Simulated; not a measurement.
# Al: one candidate of a structure search

The task: take a trial cell of Al to zero force and stress.

Method: DFT PBE, scalar-relativistic, plane waves, PAW.

## (1) The system as given

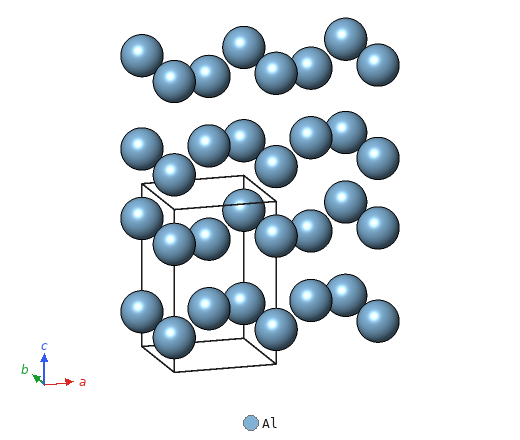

Start, viewed slightly off an axis; aluminium light blue. 2×1×2 cells are drawn. Atoms on the faces are drawn again on the opposite ones. The cell drawn here is the conventional one.

As a file:

```
CELL_PARAMETERS angstrom
-1.76131 1.76131 2.77367
1.76131 -1.76131 2.77367
1.76131 1.76131 -2.77367
ATOMIC_POSITIONS crystal
Al 0.78650 0.78650 0.00000
Al 0.21350 0.21350 0.00000
```

A structure generator made this guess: 5-connected net of one element (I4/mmm, No. 139). The dimensions are guesses.

## (2) The guess as it stands, on a coarse mesh

input.yaml

```yaml
crystal:
  lattice:
    - [-1.76131034, 1.76131034, 2.7736662]
    - [1.76131034, -1.76131034, 2.7736662]
    - [1.76131034, 1.76131034, -2.7736662]
  atoms:
    - { symbol: Al, position: [0.78650001, 0.78650001, 0.0] }
    - { symbol: Al, position: [0.21349999, 0.21349999, 0.0] }
basis:
  ecutwfc: 420
kpoints:
  mp_grid: { grid: [8, 8, 8] }
hamiltonian:
  xc: pbe
scf:
  occupations: { method: gaussian, width: 0.1 }
  lower_state_search: "off"
output:
  forces: true
  stress: true
  eigenvalues: true
```

The run is started by

```sh
$ dft run input.yaml --threads 1 --pin off --max-ram 2560MiB --backend cpu --events-out ev --progress --plain --runs-dir out
```

Further runs follow: a loose first relaxation; relaxation on the finer mesh.

Q: Predict the outcome of this session. Wanted: conventional cell; volume; energy over the standard state; gap on the mesh.

**Answer**, as computed:

| quantity | value |
| --- | --- |
| symmetry at the end (tolerance 0.05 Å) | space group Pm-3m (No. 221) |
| conventional cell | a = 2.722 Å, b = 2.722 Å, c = 2.722 Å, α = 90.00°, β = 90.00°, γ = 90.00° |
| volume | 20.16 Å³/atom |
| energy over the standard state | +0.37 eV/atom |
| gap on the mesh | none (metal) |

In words: The symmetry goes from space group I4/mmm (No. 139) to space group Pm-3m (No. 221), and the volume per atom grows by 17.2 % from the first guess. It lies above the element's standard state, so it is metastable at best. No finished test with a distortion of lower symmetry is shown, so the end may be a saddle point.

Wall times, where recorded: PBE single point (2 atoms), 1.5 s; PBE cell relaxation (2 runs), 6.4 to 8.6 s each. They ran on one thread of Arm Neoverse V1. The times give a sense of scale, and aren't a controlled comparison. The hosts were shared, so the times are rough. The program was a development build.
